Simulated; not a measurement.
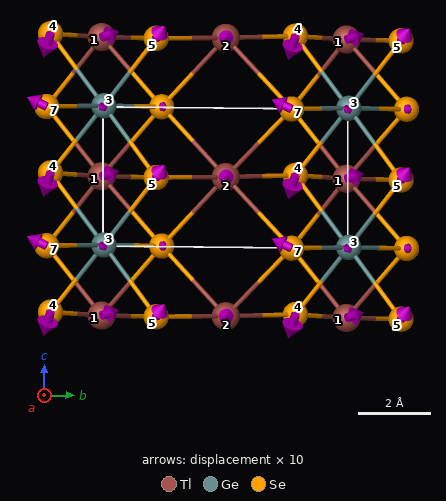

This is a relaxation of crystalline Tl2GeSe4 (built on the Li2MnBr4-65 type type). The starting structure is drawn; purple arrows show the displacements (the part carried along by the change of the cell is left out), 10 times their true length.

Style: ball-and-stick. Shown: the cell of the calculation, along the a axis.

Case: shaken.

Theory: DFT, PBEsol, plane waves, PAW. Settings: plane-wave cutoff 420 eV; k-point mesh 4 × 4 × 4; occupations fermi dirac; smearing width 0.05 eV; no spin polarisation; cell and atoms relaxed; force threshold 0.01 eV/Å; at most 120 steps.

Question: Describe the change and its energy.

Answer: After 5 accepted moves (6 points after the start) the energy has fallen by 10.4 meV per atom. The largest force component goes from 0.26 to 0.001 eV/Å. The pressure goes from 0.94 to 0.00 GPa. The SCF was repeated once at an unchanged geometry on a basis and grid sized afresh for the cell, which shifted the energy by less than 0.05 meV per atom at most. A Se atom moves most relative to the cell: 0.083 Å roughly along [−2 −1 −3]. By element the largest moves are Se 0.083 Å, Tl 0.058 Å, Ge 0.018 Å. The volume changes by +0.5 %, with a 6.986 → 6.981 Å (−0.1 %), b 7.075 → 6.981 Å (−1.3 %), c 3.869 → 3.974 Å (+2.7 %), α 90.5° → 90.0°, γ 105.8° → 107.3°. Among the contacts that change: Ge–Se 2.598 → 2.690 Å, Se–Tl 2.959 → 2.871 Å, Se–Tl 2.885 → 2.822 Å, Se–Tl 2.818 → 2.871 Å. Bond angles that change, for instance: Tl–Se–Tl 82.6° → 87.6°, Se–Tl–Se 82.6° → 87.6°, Se–Tl–Se 96.6° → 92.4°. The space group (tolerance 0.01 Å) goes from P1 (No. 1) to Cmmm (No. 65). Cost: 66 s on 4 threads of Arm Neoverse V2 (shared host), peak memory 0.72 GiB.

Limits of the set-up: the k-point mesh may be coarse for a cell with partly filled bands.
